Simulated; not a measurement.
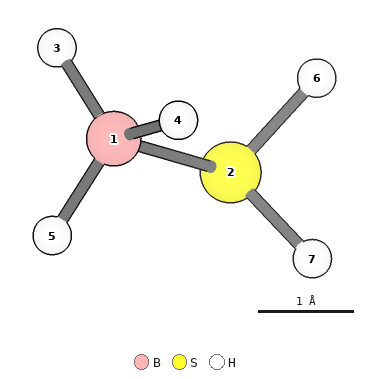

Fig. 1: The structure as given in the input (ball-and-stick view, seen at a tilt; atoms are numbered from 1 in the order of the input). Bond lengths as drawn: B–H 1.20 to 1.21 Å, B–S 1.98 Å and H–S 1.35 Å.

# Run report: BH5S, geometry relaxation

System: BH5S.
Method: PBE0-DH/STO-3G, RKS.

The geometry comes from this level: PBE0-D4/def2-TZVP.

The input:
```yaml
crystal:
  periodic: [false, false, false]
  atoms:
    - {symbol: B, position_ang: [-0.525600, -0.461500, -0.504300]}
    - {symbol: S, position_ang: [0.568600, 0.977600, 0.290900]}
    - {symbol: H, position_ang: [-1.623200, 0.036400, -0.431500]}
    - {symbol: H, position_ang: [-0.344400, -1.447600, 0.159700]}
    - {symbol: H, position_ang: [-0.075400, -0.482100, -1.624500]}
    - {symbol: H, position_ang: [0.286000, 0.903800, 1.604900]}
    - {symbol: H, position_ang: [1.775400, 0.405500, 0.458900]}
basis:
  gaussian:
    orbitals: STO-3G
correlation:
  frozen_orbitals: {B: 1, H: 0, S: 5}
hamiltonian:
  xc: {name: PBE0-DH, parameters: {a: 0.7}}
  pseudopotentials:
    relativity: none
relax:
  max_steps: 20
  escape_saddle: false
dielectric: {}
```

Machine: 1 thread of Intel Xeon @ 2.50GHz (Skylake/Cascade Lake), 128 GiB of memory available, shared host.

Launch command:
```bash
dft run in.yaml --threads 1 --pin off --max-ram 2610MiB --events-out events.jsonl --progress --plain --runs-dir runs
```

What the program printed:
```
Error: YAML parse error: relax, dielectric: an input makes one kind of run: give each of these sections an input of its own (the manual's quickstart, § A run on a saved structure, says how one follows another)
```

Outcome:

```tsv
quantity	value
outcome	refused by the program
```

What went wrong:

Some settings of this run were drawn to be unusual or wrong (extra_key set to dielectric (from none)). The program refused the input: “YAML parse error: relax, dielectric: an input makes one kind of run: give each of these sections an input of its own (the manual's quickstart, § A run on a saved structure, says how one follows another)”

Run time: the run behind this (7 atoms in its input) lasted 0.04 s of wall time on one thread of Intel Xeon Platinum 8259CL (Skylake/Cascade Lake). The machine was shared, and the program was a development build.
